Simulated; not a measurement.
Geometry relaxation, with input and output: CH$_{5}$NSi$_{2}$ (part 2 of 2)

CH$_{5}$NSi$_{2}$, SMILES N=C=[SiH][SiH3]; RKS PBE-D4/6-31G. It belongs to a series of runs on one base structure; here: start relaxed.

Geometry of the input (Å):
```
N  1.7790  1.2462  -1.8651
C  0.7655  1.0288  -1.2074
Si 0.0082  0.8182  0.3864
Si -0.7213  -1.2174  1.1133
H  1.7456  1.2303  -2.8812
H  -0.9149  1.9505  0.5162
H  -1.2541  -2.0891  0.0636
H  0.3783  -1.9336  1.7685
H  -1.7863  -1.0338  2.1056
```

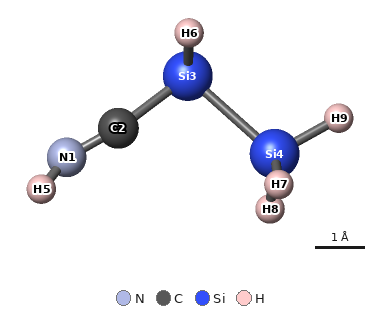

The geometry at step 12 of the log (ball-and-stick view, seen at a tilt; atoms are numbered from 1 in the order of the input).

### Trajectory as extended XYZ, continued
```
9
Properties=species:S:1:pos:R:3:forces:R:3 step=4 energy=-18347.21899
N     1.8034    1.2026   -1.8870   -1.6352  -0.2093  -0.5320
C     0.8419    1.0001   -1.1056    1.3037   0.3714  -0.3792
Si    0.0934    0.9579    0.5480   -0.1870  -0.0123   0.1586
Si   -0.7024   -1.2157    1.0862   -0.0006   0.0083  -0.0244
H     1.6434    1.1520   -2.9360    0.4410  -0.0636   0.8657
H    -1.0511    1.9723    0.4829    0.0942  -0.0816  -0.0868
H    -1.2327   -2.0748   -0.0459   -0.0050   0.0497  -0.0267
H     0.4158   -1.9803    1.7600   -0.0028  -0.0381   0.0065
H    -1.8118   -1.0140    2.0974   -0.0083  -0.0247   0.0183
9
Properties=species:S:1:pos:R:3:forces:R:3 step=5 energy=-18347.31200
N     1.7519    1.1895   -1.8767   -0.8976  -0.1311   0.0997
C     0.8556    1.0147   -1.0367    0.9782   0.1967  -0.8083
Si    0.1001    1.0157    0.5967   -0.3989  -0.0124   0.5980
Si   -0.6845   -1.1859    1.0782    0.0270   0.0122   0.0173
H     1.6517    1.0596   -2.8987    0.1904  -0.0399   0.2109
H    -1.0935    1.9567    0.4000    0.0870  -0.0590  -0.0373
H    -1.2475   -1.9886   -0.0739   -0.0344   0.0088  -0.0928
H     0.4369   -2.0000    1.6837    0.0445  -0.0171   0.0075
H    -1.7706   -1.0618    2.1273    0.0039   0.0419   0.0051
9
Properties=species:S:1:pos:R:3:forces:R:3 step=6 energy=-18347.36682
N     1.7030    1.1836   -1.8453   -0.1290  -0.2377  -0.3950
C     0.8679    1.0222   -0.9652    0.0441   0.1155  -0.0113
Si    0.0551    1.0754    0.6761    0.0731   0.0503   0.1339
Si   -0.6552   -1.1693    1.0544   -0.0517   0.0587   0.0203
H     1.6727    0.9215   -2.8440    0.1114   0.1364   0.3067
H    -1.1579    1.9395    0.3195   -0.0298  -0.0733  -0.0360
H    -1.2889   -1.8942   -0.1169   -0.0175  -0.0057  -0.0213
H     0.4916   -2.0176    1.5637    0.0095   0.0211  -0.0136
H    -1.6883   -1.0612    2.1576   -0.0100  -0.0653   0.0163
9
Properties=species:S:1:pos:R:3:forces:R:3 step=7 energy=-18347.36348 accepted=F
N     1.7314    1.1499   -1.8172   -0.3389   0.0625   0.1298
C     0.8955    1.0428   -0.9326    0.1843  -0.2224  -0.1090
Si    0.0560    1.1137    0.7126   -0.1576   0.1445   0.0528
Si   -0.7011   -1.1252    1.0706    0.2422  -0.1343  -0.0997
H     1.7185    0.9179   -2.8110    0.1541  -0.0293  -0.0329
H    -1.1986    1.8155    0.1836   -0.0396   0.1920   0.0248
H    -1.4085   -1.8180   -0.0808   -0.0426   0.0422   0.0019
H     0.5261   -1.9489    1.3986   -0.0171  -0.1135   0.0495
H    -1.6191   -1.1478    2.2762    0.0153   0.0584  -0.0172
9
Properties=species:S:1:pos:R:3:forces:R:3 step=8 energy=-18347.38856
N     1.6942    1.1469   -1.8259   -0.0318  -0.0574  -0.2601
C     0.8630    1.0203   -0.9439    0.0239   0.0235  -0.0522
Si    0.0420    1.1164    0.7006   -0.0165   0.0267   0.1619
Si   -0.6567   -1.1450    1.0554   -0.0401   0.0202  -0.0002
H     1.7266    0.9059   -2.8215    0.0535   0.0244   0.1889
H    -1.2013    1.8987    0.2539   -0.0034  -0.0273  -0.0127
H    -1.3515   -1.8308   -0.1072   -0.0035  -0.0056  -0.0055
H     0.5165   -2.0085    1.4734    0.0118   0.0153  -0.0195
H    -1.6329   -1.1039    2.2152    0.0061  -0.0197  -0.0006
9
Properties=species:S:1:pos:R:3:forces:R:3 step=9 energy=-18347.39475
N     1.6671    1.1312   -1.8117    0.0289  -0.1144  -0.1890
C     0.8637    1.0228   -0.9065    0.0500  -0.0060  -0.2401
Si    0.0356    1.1625    0.7387   -0.2694   0.1164   0.1307
Si   -0.6559   -1.1179    1.0465    0.0091  -0.1000   0.0752
H     1.7640    0.8434   -2.7887   -0.0221   0.0799   0.2517
H    -1.2393    1.8708    0.1990    0.1782  -0.0894   0.0670
H    -1.3931   -1.7767   -0.1110    0.0169   0.0382   0.0321
H     0.5441   -1.9943    1.3802   -0.0720   0.0677  -0.0290
H    -1.5862   -1.1418    2.2534    0.0804   0.0076  -0.0987
9
Properties=species:S:1:pos:R:3:forces:R:3 step=10 energy=-18347.40024
N     1.6716    1.1140   -1.7996   -0.0457  -0.0230   0.0203
C     0.8533    1.0201   -0.9067    0.0523  -0.0053  -0.0530
Si    0.0192    1.1703    0.7443   -0.1267   0.0871   0.0153
Si   -0.6573   -1.1140    1.0460    0.0056  -0.0705   0.0271
H     1.7722    0.8329   -2.7715    0.0314  -0.0058  -0.0154
H    -1.2436    1.8688    0.1852    0.0727  -0.0377   0.0546
H    -1.4073   -1.7584   -0.1110    0.0144   0.0182   0.0419
H     0.5579   -1.9778    1.3475   -0.0615   0.0384  -0.0191
H    -1.5659   -1.1559    2.2658    0.0575  -0.0015  -0.0717
9
Properties=species:S:1:pos:R:3:forces:R:3 step=11 energy=-18347.39012 accepted=F
N     1.6555    1.0863   -1.7785   -0.1151  -0.1371   0.1318
C     0.8203    1.0237   -0.8976    0.0665   0.2058  -0.0637
Si   -0.0323    1.2369    0.7564    0.2033  -0.3293  -0.0570
Si   -0.6311   -1.1101    1.0101   -0.0734   0.2940   0.0390
H     1.8321    0.7380   -2.7175   -0.0274   0.0433   0.0344
H    -1.3000    1.9113    0.2128   -0.0804  -0.0382  -0.0867
H    -1.4400   -1.7442   -0.1045    0.0039  -0.0047  -0.0635
H     0.5807   -1.9793    1.2637    0.0842   0.0229  -0.0306
H    -1.4852   -1.1627    2.2552   -0.0614  -0.0566   0.0963
9
Properties=species:S:1:pos:R:3:forces:R:3 step=12 energy=-18347.40433
N     1.6652    1.0867   -1.7862   -0.0022   0.0104   0.0256
C     0.8399    1.0286   -0.8995   -0.0162  -0.0224  -0.0047
Si   -0.0079    1.1989    0.7511   -0.0106   0.0147  -0.0039
Si   -0.6507   -1.1035    1.0343   -0.0069  -0.0031   0.0028
H     1.8087    0.7892   -2.7462    0.0021  -0.0088  -0.0042
H    -1.2747    1.8768    0.1886    0.0243  -0.0194   0.0066
H    -1.4311   -1.7370   -0.1057    0.0050   0.0045   0.0051
H     0.5732   -1.9646    1.2895   -0.0111   0.0247  -0.0153
H    -1.5228   -1.1752    2.2741    0.0157  -0.0006  -0.0120
9
Properties=species:S:1:pos:R:3:forces:R:3 step=13 energy=-18347.40565
N     1.6589    1.0646   -1.7686   -0.0062  -0.0124   0.0063
C     0.8283    1.0261   -0.8868    0.0014   0.0003  -0.0025
Si   -0.0267    1.2211    0.7629    0.0242  -0.0333  -0.0251
Si   -0.6526   -1.0919    1.0229    0.0348   0.0346   0.0097
H     1.8327    0.7474   -2.7175   -0.0188   0.0111   0.0387
H    -1.2953    1.8728    0.1824   -0.0192   0.0203  -0.0219
H    -1.4549   -1.7158   -0.1063   -0.0020   0.0020   0.0022
H     0.5951   -1.9323    1.2246   -0.0206  -0.0051  -0.0043
H    -1.4854   -1.1920    2.2863    0.0063  -0.0174  -0.0029
9
Properties=species:S:1:pos:R:3:forces:R:3 step=14 energy=-18347.40674
N     1.6716    1.0643   -1.7516    0.0211   0.0153   0.0087
C     0.8326    1.0237   -0.8784   -0.0233   0.0051   0.0020
Si   -0.0440    1.2252    0.7530   -0.0034  -0.0150   0.0225
Si   -0.6531   -1.0878    1.0222   -0.0016   0.0076   0.0145
H     1.8419    0.7456   -2.6992    0.0118  -0.0193  -0.0338
H    -1.3076    1.8675    0.1498   -0.0081   0.0142  -0.0091
H    -1.4897   -1.7039   -0.0864    0.0009   0.0043   0.0010
H     0.5961   -1.9333    1.1822    0.0017   0.0006  -0.0058
H    -1.4478   -1.2012    2.3085    0.0009  -0.0128   0.0001
9
Properties=species:S:1:pos:R:3:forces:R:3 step=15 energy=-18347.40715
N     1.6767    1.0467   -1.7231    0.0461  -0.0076  -0.0353
C     0.8233    1.0224   -0.8638   -0.0120   0.0010   0.0109
Si   -0.0831    1.2484    0.7493    0.0175   0.0111   0.0141
Si   -0.6549   -1.0745    1.0205   -0.0260  -0.0634   0.0325
H     1.8763    0.7041   -2.6577   -0.0137   0.0062   0.0168
H    -1.3322    1.8812    0.1057   -0.0200  -0.0125   0.0081
H    -1.5400   -1.6691   -0.0644    0.0146   0.0000   0.0256
H     0.6148   -1.9093    1.0885   -0.0439   0.0421  -0.0089
H    -1.3809   -1.2498    2.3451    0.0376   0.0230  -0.0638
9
Properties=species:S:1:pos:R:3:forces:R:3 step=16 energy=-18347.40773
N     1.6847    1.0463   -1.7217    0.0163   0.0160  -0.0106
C     0.8287    1.0231   -0.8646   -0.0172  -0.0011  -0.0049
Si   -0.0794    1.2467    0.7474   -0.0220  -0.0070   0.0158
Si   -0.6587   -1.0748    1.0180   -0.0019  -0.0365   0.0230
H     1.8759    0.7112   -2.6602    0.0056  -0.0122  -0.0030
H    -1.3367    1.8716    0.1102    0.0094   0.0061   0.0005
H    -1.5469   -1.6789   -0.0582    0.0097   0.0129   0.0112
H     0.6114   -1.9051    1.0845   -0.0210   0.0118  -0.0009
H    -1.3790   -1.2401    2.3444    0.0211   0.0099  -0.0312
9
Properties=species:S:1:pos:R:3:forces:R:3 step=17 energy=-18347.40777
N     1.6856    1.0492   -1.7215    0.0495   0.0044  -0.0394
C     0.8262    1.0263   -0.8684   -0.0713   0.0020   0.0980
Si   -0.0809    1.2465    0.7471   -0.0020   0.0003  -0.0218
Si   -0.6582   -1.0748    1.0166    0.0014  -0.0342   0.0203
H     1.8772    0.7027   -2.6553    0.0167  -0.0065  -0.0389
H    -1.3385    1.8743    0.1145    0.0006   0.0051  -0.0001
H    -1.5466   -1.6799   -0.0581    0.0038   0.0108   0.0043
H     0.6120   -1.9044    1.0818   -0.0153   0.0096  -0.0001
H    -1.3769   -1.2399    2.3432    0.0165   0.0085  -0.0225
9
Properties=species:S:1:pos:R:3:forces:R:3 step=18 energy=-18347.40792
N     1.6870    1.0496   -1.7194    0.0230   0.0075  -0.0068
C     0.8271    1.0240   -0.8661   -0.0331   0.0081   0.0325
Si   -0.0845    1.2441    0.7452   -0.0017  -0.0008  -0.0095
Si   -0.6584   -1.0781    1.0164   -0.0054  -0.0014   0.0151
H     1.8800    0.7074   -2.6548    0.0099  -0.0095  -0.0255
H    -1.3401    1.8740    0.1098    0.0063  -0.0038   0.0020
H    -1.5525   -1.6789   -0.0559    0.0054   0.0029   0.0117
H     0.6116   -1.9074    1.0780   -0.0116   0.0051  -0.0018
H    -1.3703   -1.2346    2.3468    0.0071  -0.0081  -0.0177
9
Properties=species:S:1:pos:R:3:forces:R:3 step=19 energy=-18347.40803
N     1.6895    1.0489   -1.7171    0.0030   0.0086   0.0083
C     0.8275    1.0247   -0.8653   -0.0070  -0.0005  -0.0009
Si   -0.0878    1.2458    0.7433   -0.0065   0.0007  -0.0026
Si   -0.6593   -1.0768    1.0172   -0.0058  -0.0068   0.0089
H     1.8849    0.7066   -2.6523    0.0042  -0.0066  -0.0103
H    -1.3427    1.8736    0.1041    0.0076  -0.0036   0.0036
H    -1.5600   -1.6766   -0.0498    0.0053   0.0032   0.0063
H     0.6110   -1.9058    1.0692   -0.0067   0.0045  -0.0028
H    -1.3630   -1.2405    2.3508    0.0059   0.0005  -0.0105
```

Time and hardware: the PBE-D4/6-31G relaxation behind this (9 atoms in its input) took 43 s of wall time on one thread of Arm Neoverse V2, with a peak memory of 0.13 GiB. Launch command: `dft run input.yaml --threads 1 --pin off --max-ram 2048MiB --backend cpu --events-out ev --progress --plain --runs-dir out`. The host was shared with other jobs. The program was a development build.
